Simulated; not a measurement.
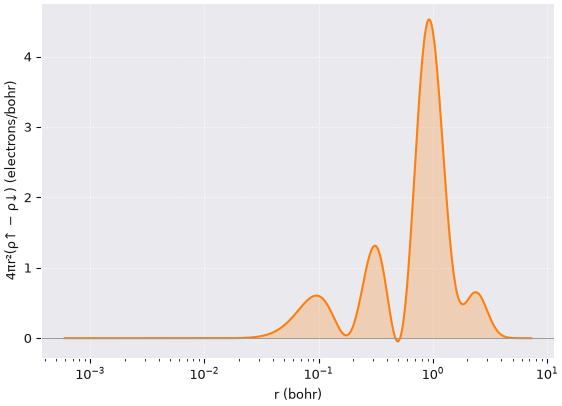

Po¹²⁺ (Z = 84, 72 electrons) in the configuration [Xe] 4f14 5d3 6f1 (high spin). Method: scalar-relativistic Kohn-Sham, BLYP, spin-polarised, spherical densities, finite nucleus; computed with the in-house radial solver.

The plot shows the radial spin density.

Describe it and give its main numbers.

Answer. The curve integrates to 4 unpaired electrons, held by 5d (+3) and 6f (+1). Its largest value, 4.53 electrons/bohr, lies near r = 0.93 bohr. Regions of the opposite sign are negligible.

Time and hardware: the run behind this took 0.36 s of wall time on one thread (processor not recorded).
